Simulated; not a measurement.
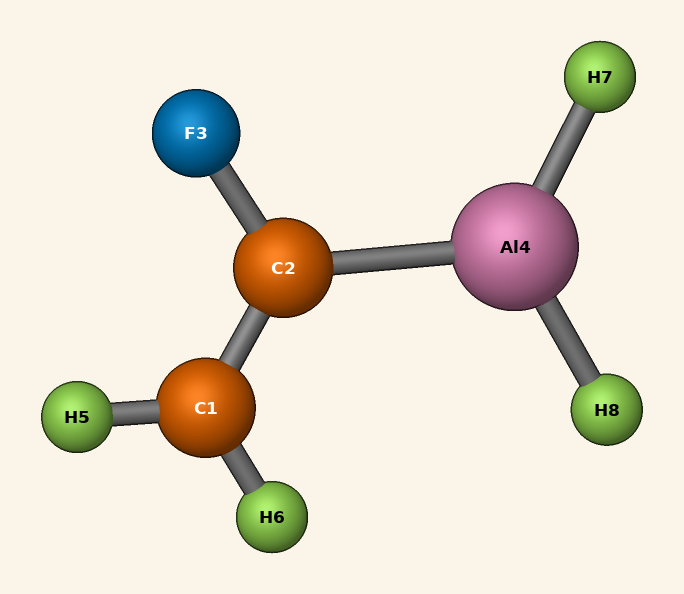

The questions are on Mulliken charges. The computed structure is the end point of a PBE0-D4/def2-TZVP optimisation. No frequency run is at hand to confirm it as a minimum. Method: RKS PBE0-D4/def2-TZVP.

> Which atom carries the highest charge (most positive or least negative)?

Al4 (0.33 e).

> And the lowest?

C1 (−0.28 e).

List the Mulliken charges.

```
atom  value (e)
  C1      −0.28
  C2       0.04
  F3      −0.20
 Al4       0.33
  H5       0.14
  H6       0.15
  H7      −0.09
  H8      −0.09
```

Mulliken values depend strongly on the basis set and can even reverse the polarity of a bond.

Cost: the PBE0-D4/def2-TZVP run behind this (8 atoms in its input) needed 29 s of wall time on 2 threads of Arm Neoverse V1. The host was shared with other jobs. The program was a development build.
